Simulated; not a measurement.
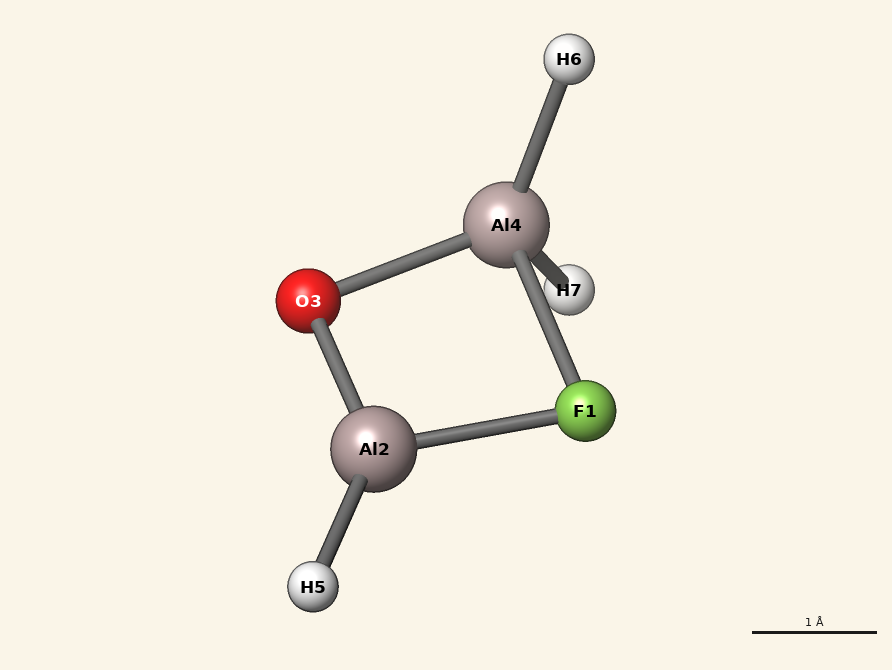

The geometry was computed by an optimisation with PBE-D4/def2-SVP. No frequency run is at hand to confirm it as a minimum.

Which atoms are bonded, and how long are the bonds?

```csv
bond,length (Å)
F1–Al2,1.769
F1–Al4,2.119
Al2–O3,1.696
Al2–H5,1.573
O3–Al4,1.807
Al4–H6,1.598
Al4–H7,1.598
```

Run time: the calculation behind this (7 atoms in its input) took 21 s of wall time on 2 threads of Arm Neoverse V2. The host was shared, and the program was a development build.
